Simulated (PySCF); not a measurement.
## Single-point calculation of C2H4NSi (charge −1)

- system: C2H4NSi, charge −1
- method: HF/LANL2DZ, RHF, dispersion D4, core potentials lanl2dz (PySCF 2.14.0)

The geometry comes from this level: GFN2-xTB.

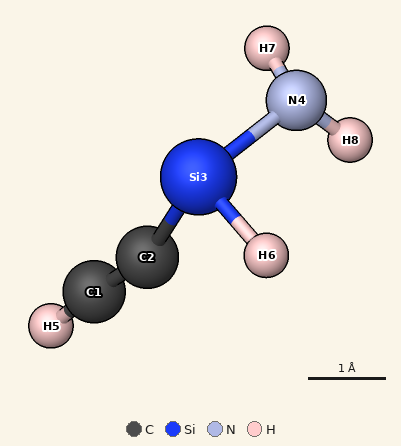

Figure 1. The structure as given in the input (ball-and-stick view, seen at a tilt; atoms are numbered from 1 in the order of the input).

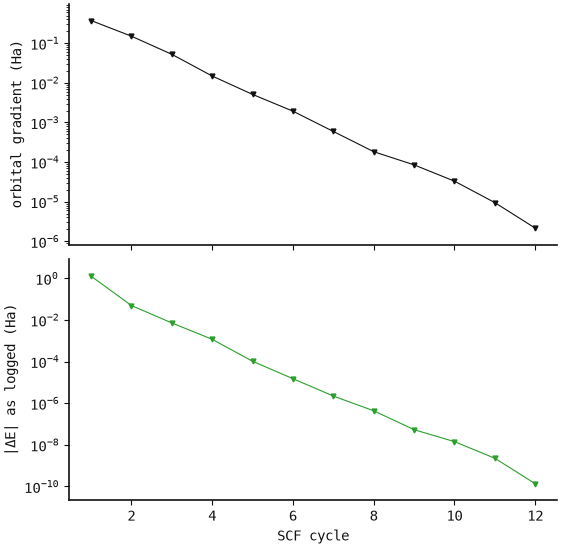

Figure 2. Convergence of the self-consistent field: orbital gradient and size of the energy change against the SCF cycle. The residual falls at every step.

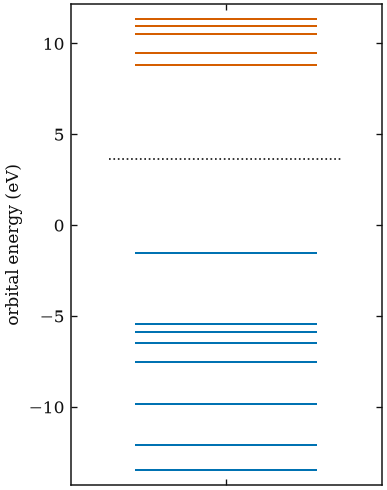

Figure 3. Orbital energies near the frontier; the dotted line parts filled from empty levels, and levels within 0.02 eV of each other stand side by side. Highest filled −1.55 eV, lowest empty 8.82 eV, 10.37 eV apart.

The input and output of the run follow.

Input file (job.py):
```python
from pyscf import gto

molecule = gto.M(
    atom='''
C    0.279050   1.853940  -1.189400
C    0.177520   1.083400  -0.260710
Si   0.551220  -0.169920   1.081360
N   -0.100430  -1.724230   0.469350
H    0.301890   2.546050  -1.994630
H   -0.569410   0.172850   2.046120
H    0.434460  -2.067110  -0.320570
H   -1.074300  -1.694990   0.168480
''',
    verbose=4,
    basis='lanl2dz',
    ecp={'Si': 'lanl2dz'},
    max_memory=1860,
    charge=-1,
)

mf = molecule.RHF()
mf = mf.density_fit(auxbasis='cc-pvdz-jkfit')
mf.disp = 'd4'
mf.kernel()

e_tot = mf.e_tot
print('Final energy', e_tot)
```

Launch command:
```bash
OMP_NUM_THREADS=1 python job.py
```

What the program printed:
```
PySCF version 2.14.0

[INPUT] num. atoms = 8
[INPUT] num. electrons = 28
[INPUT] charge = -1
[INPUT] spin (= nelec alpha-beta = 2S) = 0
[INPUT] symmetry False subgroup None
[INPUT] Mole.unit = angstrom
[INPUT] Symbol           X                Y                Z      unit          X                Y                Z       unit  Magmom
[INPUT]  1 C      0.279050000000   1.853940000000  -1.189400000000 AA    0.527328075060   3.503438851376  -2.247640252558 Bohr   0.0
[INPUT]  2 C      0.177520000000   1.083400000000  -0.260710000000 AA    0.335464181633   2.047329283354  -0.492670497935 Bohr   0.0
[INPUT]  3 Si     0.551220000000  -0.169920000000   1.081360000000 AA    1.041654834383  -0.321102263086   2.043474242060 Bohr   0.0
[INPUT]  4 N     -0.100430000000  -1.724230000000   0.469350000000 AA   -0.189785194690  -3.258322475759   0.886942956565 Bohr   0.0
[INPUT]  5 H      0.301890000000   2.546050000000  -1.994630000000 AA    0.570489419745   4.811337199449  -3.769304419841 Bohr   0.0
[INPUT]  6 H     -0.569410000000   0.172850000000   2.046120000000 AA   -1.076028952589   0.326639160631   3.866606417995 Bohr   0.0
[INPUT]  7 H      0.434460000000  -2.067110000000  -0.320570000000 AA    0.821010412079  -3.906271769350  -0.605789503752 Bohr   0.0
[INPUT]  8 H     -1.074300000000  -1.694990000000   0.168480000000 AA   -2.030132775620  -3.203066883877   0.318381057467 Bohr   0.0

nuclear repulsion = 72.4378174401151
number of shells = 27
number of NR pGTOs = 103
number of NR cGTOs = 43
basis = lanl2dz
ecp = {'Si': 'lanl2dz'}

******** <class 'pyscf.df.df_jk.DFRHF'> ********
method = DFRHF
initial guess = minao
damping factor = 0
level_shift factor = 0
DIIS = <class 'pyscf.scf.diis.CDIIS'>
diis_start_cycle = 1
diis_space = 8
diis_damp = 0
SCF conv_tol = 1e-09
SCF conv_tol_grad = None
SCF max_cycles = 50
direct_scf = False
Set gradient conv threshold to 3.16228e-05
Initial guess from minao.
******** <class 'pyscf.df.df.DF'> ********
auxbasis = cc-pvdz-jkfit
Calc dispersion correction with DFTD4.
Parameters: xc=hf, atm=True
init E= -134.849033425443
  HOMO = -0.0542457264862648  LUMO = 0.0960100783528119  gap/eV = 4.08867
cycle= 1 E= -136.120791525072  delta_E= -1.27  |g|= 0.375  |ddm|= 3.54
  HOMO = -0.0589296198642426  LUMO = 0.332408073682139  gap/eV = 10.64884
cycle= 2 E= -136.169834482592  delta_E= -0.049  |g|= 0.151  |ddm|= 0.781
  HOMO = -0.0562038337261939  LUMO = 0.321638002055749  gap/eV = 10.28160
cycle= 3 E= -136.176984137576  delta_E= -0.00715  |g|= 0.0526  |ddm|= 0.238
  HOMO = -0.0563899080727079  LUMO = 0.322989733323109  gap/eV = 10.32345
cycle= 4 E= -136.17815215971  delta_E= -0.00117  |g|= 0.0149  |ddm|= 0.144
  HOMO = -0.0565140481951225  LUMO = 0.324555722637022  gap/eV = 10.36944
cycle= 5 E= -136.178254667164  delta_E= -0.000103  |g|= 0.00511  |ddm|= 0.0327
  HOMO = -0.0571986020727646  LUMO = 0.324080440195113  gap/eV = 10.37513
cycle= 6 E= -136.178269688075  delta_E= -1.5e-05  |g|= 0.00193  |ddm|= 0.0165
  HOMO = -0.0570317854062168  LUMO = 0.324014118621415  gap/eV = 10.36879
cycle= 7 E= -136.178271888944  delta_E= -2.2e-06  |g|= 0.000594  |ddm|= 0.00525
  HOMO = -0.0569837601554948  LUMO = 0.324062737206242  gap/eV = 10.36880
cycle= 8 E= -136.178272320266  delta_E= -4.31e-07  |g|= 0.000183  |ddm|= 0.00297
  HOMO = -0.0570203899706776  LUMO = 0.324044055621675  gap/eV = 10.36929
cycle= 9 E= -136.178272373496  delta_E= -5.32e-08  |g|= 8.51e-05  |ddm|= 0.00082
  HOMO = -0.0570067729245558  LUMO = 0.324050093830794  gap/eV = 10.36909
cycle= 10 E= -136.178272387728  delta_E= -1.42e-08  |g|= 3.3e-05  |ddm|= 0.000391
  HOMO = -0.0570117848762131  LUMO = 0.324048010746974  gap/eV = 10.36917
cycle= 11 E= -136.178272389988  delta_E= -2.26e-09  |g|= 9.49e-06  |ddm|= 0.000179
  HOMO = -0.057011160050541  LUMO = 0.324048043738875  gap/eV = 10.36915
cycle= 12 E= -136.178272390123  delta_E= -1.35e-10  |g|= 2.15e-06  |ddm|= 4.44e-05
  HOMO = -0.0570112292544245  LUMO = 0.32404827729736  gap/eV = 10.36916
Extra cycle  E= -136.178272390126  delta_E= -2.5e-12  |g|= 1.23e-06  |ddm|= 6.68e-06
converged SCF energy = -136.178272390126
Final energy -136.1782723901259
```

Key numbers:

```json
{"quantity": "outcome", "value": "converged"}
{"quantity": "total energy", "value": "−136.178272 hartree"}
{"quantity": "dispersion energy", "value": "−0.024743 hartree"}
{"quantity": "basis functions", "value": "43"}
{"quantity": "HOMO", "value": "−1.55 eV"}
{"quantity": "LUMO", "value": "8.82 eV"}
{"quantity": "hardware", "value": "1 thread of Intel Xeon @ 2.50GHz (Skylake/Cascade Lake), 189 GiB of memory available, shared host"}
{"quantity": "wall time", "value": "3.3 s"}
{"quantity": "peak memory", "value": "0.13 GiB"}
```

Also noted for this run: dipole of an ion depends on the origin.
